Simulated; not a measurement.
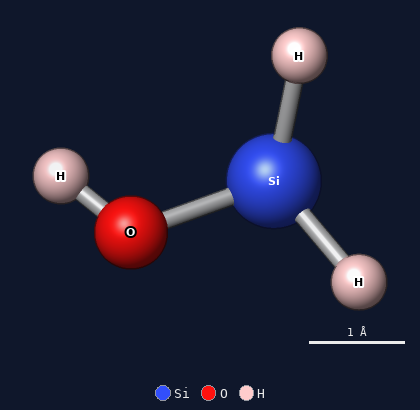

**Figure 1.** The input geometry (ball-and-stick view, seen on its broad side). Bond lengths as drawn: H–O 0.96 Å, H–Si 1.48 Å and O–Si 1.64 Å.

Geometry relaxation, with input and output: SiH$_{3}$O

System: SiH$_{3}$O, multiplicity 2.
Method: wB97X-V/def2-SVP, UKS.

### The input
```yaml
crystal:
  periodic: [false, false, false]
  atoms:
    - symbol: Si
      position_ang: [0.051410, 0.422210, 0.079240]
    - symbol: O
      position_ang: [1.274030, -0.668570, 0.183160]
    - symbol: H
      position_ang: [0.526670, 1.393040, -0.933360]
    - symbol: H
      position_ang: [-0.229300, 1.048860, 1.391580]
    - symbol: H
      position_ang: [1.219010, -1.336090, 0.868560]
basis:
  gaussian:
    orbitals: def2-SVP
magnetization:
  spin_polarized: true
  initial_magnetization: 1
relax: {}
hamiltonian:
  xc: {name: wB97X-V}
```

Launched with:
```bash
dft run molecule.yaml --threads 1 --pin off --max-ram 3480MiB --events-out events.jsonl --progress --plain --runs-dir runs
```

### The program's output
```
The last accepted step is kept in runs//last_step.txt (removed where the run ends without a failure and the disk answers)
Functional definition: wB97X-V
  name "wB97X-V"
  parameter omega = 0.3/bohr
  parameter cx = 0.167
  parameter cx1 = 0.603
  parameter cx2 = 1.194
  parameter css0 = 0.556
  parameter css1 = -0.257
  parameter cos0 = 1.219
  parameter cos1 = -1.850
  parameter b = 6.0
  parameter c = 0.01
  exchange = spin_sum(e_x_unif_sr(omega)*poly(b97_u_x, 1 - cx, cx1, cx2)) + cx*exact_x_sr(omega) + exact_x_lr(omega)
  correlation = spin_sum(e_c_pw_same_spin*poly(b97_u_same, css0, css1))
      + integral(e_c_pw_opposite_spin*poly(b97_u_opposite, cos0, cos1)) + vv10(b, c)
477 factors; integrals over basis functions are off by at most 4.2e-4 eV
180 factors; integrals over basis functions are off by at most 6.9e-7 eV
mean field evaluation 1: about -9963.6354 eV, gradient 2.8e1 eV
mean field evaluation 2: about -9962.9687 eV, gradient 3.2e1 eV
mean field evaluation 4: about -9966.5273 eV, gradient 3.1e-1 eV
mean field evaluation 8: about -9966.5305 eV, gradient 1.2e-2 eV
mean field -9966.53052654 eV, -366.2632412931 hartree, gradient 7.8e-5 eV, S^2 0.751425; 0 other end points of the search recorded, 0 dependent functions left out
the calculation of the forces begins
reference -9966.53052583 eV, -366.2632412671 hartree; 13, 12 occupied and 34, 35 virtual orbitals, 477 factors
relax step   1: F+E_penalty+E_count = -9966.53052654 eV  Δ(F+E_penalty+E_count) = +0.000e0 eV  max|allowed force component| = 7.258e-1 eV/Å  Δτ_max = 0.0000 Å  (24 SCF iters, accepted)
these checks for a lower state are left out or cut short: starts, cluster_reference, orbital_swaps, neighbouring_geometries, increment
477 factors; integrals over basis functions are off by at most 4.2e-4 eV
180 factors; integrals over basis functions are off by at most 6.9e-7 eV
mean field evaluation 16: about -9966.5537 eV, gradient 9.7e-3 eV
mean field -9966.55520056 eV, -366.2641480470 hartree, gradient 2.0e-5 eV, S^2 0.751449; 0 other end points of the search recorded, 0 dependent functions left out
the calculation of the forces begins
reference -9966.55519984 eV, -366.2641480205 hartree; 13, 12 occupied and 34, 35 virtual orbitals, 477 factors
relax step   2: F+E_penalty+E_count = -9966.55520056 eV  Δ(F+E_penalty+E_count) = -2.467e-2 eV  max|allowed force component| = 3.857e-1 eV/Å  Δτ_max = 0.0377 Å  (25 SCF iters, accepted)
these checks for a lower state are left out or cut short: starts, cluster_reference, orbital_swaps, neighbouring_geometries, increment
477 factors; integrals over basis functions are off by at most 4.2e-4 eV
180 factors; integrals over basis functions are off by at most 7.0e-7 eV
mean field -9966.55938597 eV, -366.2643018577 hartree, gradient 1.9e-5 eV, S^2 0.751454; 0 other end points of the search recorded, 0 dependent functions left out
the calculation of the forces begins
reference -9966.55938524 eV, -366.2643018309 hartree; 13, 12 occupied and 34, 35 virtual orbitals, 477 factors
relax step   3: F+E_penalty+E_count = -9966.55938597 eV  Δ(F+E_penalty+E_count) = -4.185e-3 eV  max|allowed force component| = 1.049e-1 eV/Å  Δτ_max = 0.0159 Å  (26 SCF iters, accepted)
these checks for a lower state are left out or cut short: starts, cluster_reference, orbital_swaps, neighbouring_geometries, increment
477 factors; integrals over basis functions are off by at most 4.1e-4 eV
180 factors; integrals over basis functions are off by at most 7.0e-7 eV
mean field -9966.55965518 eV, -366.2643117511 hartree, gradient 2.1e-5 eV, S^2 0.751467; 0 other end points of the search recorded, 0 dependent functions left out
the calculation of the forces begins
reference -9966.55965445 eV, -366.2643117242 hartree; 13, 12 occupied and 34, 35 virtual orbitals, 477 factors
relax step   4: F+E_penalty+E_count = -9966.55965518 eV  Δ(F+E_penalty+E_count) = -2.692e-4 eV  max|allowed force component| = 5.364e-2 eV/Å  Δτ_max = 0.0200 Å  (25 SCF iters, accepted)
these checks for a lower state are left out or cut short: starts, cluster_reference, orbital_swaps, neighbouring_geometries, increment
477 factors; integrals over basis functions are off by at most 4.1e-4 eV
180 factors; integrals over basis functions are off by at most 6.9e-7 eV
mean field evaluation 32: about -9966.5601 eV, gradient 1.4e-2 eV
mean field -9966.56006434 eV, -366.2643267873 hartree, gradient 1.3e-5 eV, S^2 0.751461; 0 other end points of the search recorded, 0 dependent functions left out
the calculation of the forces begins
reference -9966.56006360 eV, -366.2643267604 hartree; 13, 12 occupied and 34, 35 virtual orbitals, 477 factors
relax step   5: F+E_penalty+E_count = -9966.56006434 eV  Δ(F+E_penalty+E_count) = -4.092e-4 eV  max|allowed force component| = 6.159e-3 eV/Å  Δτ_max = 0.0085 Å  (26 SCF iters, accepted)
```

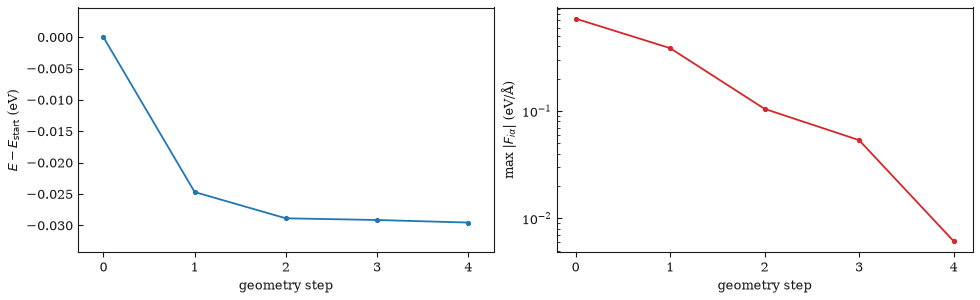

**Figure 2.** Progress of the relaxation, step by step (the first geometry is step 0 here and step 1 in the log).

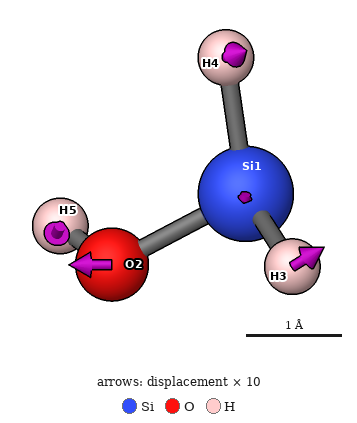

**Figure 3.** The starting structure with the displacements as pink arrows, magnified 10 times (ball-and-stick view, seen at a tilt). The two geometries are laid on each other by the best rigid fit. O2 moves most after the best rigid fit: 0.047 Å. Largest moves by element: O 0.047 Å, H 0.046 Å, Si 0.013 Å. Among the contacts that change: Si1–O2 1.642 → 1.673 Å, Si1–H4 1.481 → 1.504 Å, Si1–H3 1.481 → 1.492 Å, O2–H5 0.958 → 0.964 Å. Among the angles that change: H3–Si1–H4 112.9° → 109.9°, O2–Si1–H3 103.9° → 105.9°. The energy falls by 0.030 eV in 4 geometry steps. The largest force component goes from 0.73 to 0.0062 eV/Å. (Atoms are counted from 1 in the order of the input.)

```
477 factors; integrals over basis functions are off by at most 4.1e-4 eV
180 factors; integrals over basis functions are off by at most 6.9e-7 eV
mean field -9966.56006434 eV, -366.2643267873 hartree, gradient 1.3e-5 eV, S^2 0.751461; 1 other end points of the search recorded, 0 dependent functions left out
the calculation of the forces begins
reference -9966.56006360 eV, -366.2643267604 hartree; 13, 12 occupied and 34, 35 virtual orbitals, 477 factors
Total energy: -9966.56006360 eV, -366.2643267604 hartree
Atom 0 at     0.054878     0.412189     0.071643 Å, force     0.006159     0.002987     0.000782 eV/Å
Atom 1 at     1.312810    -0.681879     0.205939 Å, force     0.001113    -0.003492    -0.000546 eV/Å
Atom 2 at     0.496799     1.423101    -0.933449 Å, force    -0.004025    -0.000765     0.002100 eV/Å
Atom 3 at    -0.235435     1.087144     1.383672 Å, force    -0.000291    -0.002125    -0.002722 eV/Å
Atom 4 at     1.212769    -1.381105     0.861375 Å, force    -0.002956     0.003394     0.000385 eV/Å
Dipole moment:    -0.128114    -0.161693     0.209393 e Å
```

### Trajectory as extended XYZ (Å, eV, eV/Å), 5 frames, from step=1 to step=5
```
5
Properties=species:S:1:pos:R:3:forces:R:3 step=1 energy=-9966.53053
Si    0.0514    0.4222    0.0792   -0.6392   0.2453  -0.4018
O     1.2740   -0.6686    0.1832    0.7258  -0.5610  -0.0084
H     0.5267    1.3930   -0.9334   -0.0413   0.2675  -0.0797
H    -0.2293    1.0489    1.3916   -0.0540   0.2612   0.3250
H     1.2190   -1.3361    0.8686    0.0086  -0.2130   0.1649
5
Properties=species:S:1:pos:R:3:forces:R:3 step=2 energy=-9966.55520
Si    0.0531    0.4095    0.0678   -0.3283   0.2594  -0.0903
O     1.2909   -0.6831    0.1962    0.3857  -0.3068   0.0074
H     0.5052    1.4233   -0.9269   -0.0069   0.0304  -0.0348
H    -0.2289    1.0745    1.3801   -0.0336   0.0514   0.0912
H     1.2216   -1.3647    0.8720   -0.0169  -0.0344   0.0266
5
Properties=species:S:1:pos:R:3:forces:R:3 step=3 energy=-9966.55939
Si    0.0569    0.4150    0.0693   -0.1049   0.0312   0.0173
O     1.3028   -0.6878    0.2026    0.1040  -0.0387  -0.0097
H     0.4980    1.4279   -0.9351    0.0150  -0.0136   0.0195
H    -0.2368    1.0843    1.3847    0.0186  -0.0009  -0.0221
H     1.2208   -1.3800    0.8677   -0.0327   0.0220  -0.0051
5
Properties=species:S:1:pos:R:3:forces:R:3 step=4 energy=-9966.55965
Si    0.0519    0.4093    0.0715    0.0458   0.0536   0.0067
O     1.3167   -0.6755    0.2100   -0.0058  -0.0352  -0.0116
H     0.4975    1.4199   -0.9332   -0.0269  -0.0022  -0.0006
H    -0.2325    1.0869    1.3838   -0.0254  -0.0029  -0.0077
H     1.2082   -1.3811    0.8570    0.0122  -0.0134   0.0132
5
Properties=species:S:1:pos:R:3:forces:R:3 step=5 energy=-9966.56006
Si    0.0549    0.4122    0.0716    0.0062   0.0030   0.0008
O     1.3128   -0.6819    0.2059    0.0011  -0.0035  -0.0005
H     0.4968    1.4231   -0.9334   -0.0040  -0.0008   0.0021
H    -0.2354    1.0871    1.3837   -0.0003  -0.0021  -0.0027
H     1.2128   -1.3811    0.8614   -0.0030   0.0034   0.0004
```

### Summary

- outcome: converged
- total energy: −366.264327 hartree
- basis functions: 47
- largest force: 0.007 eV/Å
- ⟨S²⟩: 0.751
- SCF solution under orbital rotations: stable
- dipole moment: 1.41 D
- hardware: 1 thread of Intel Xeon (Granite Rapids), 96 GiB of memory available, shared host
- wall time: 15 s
- peak memory: 0.19 GiB
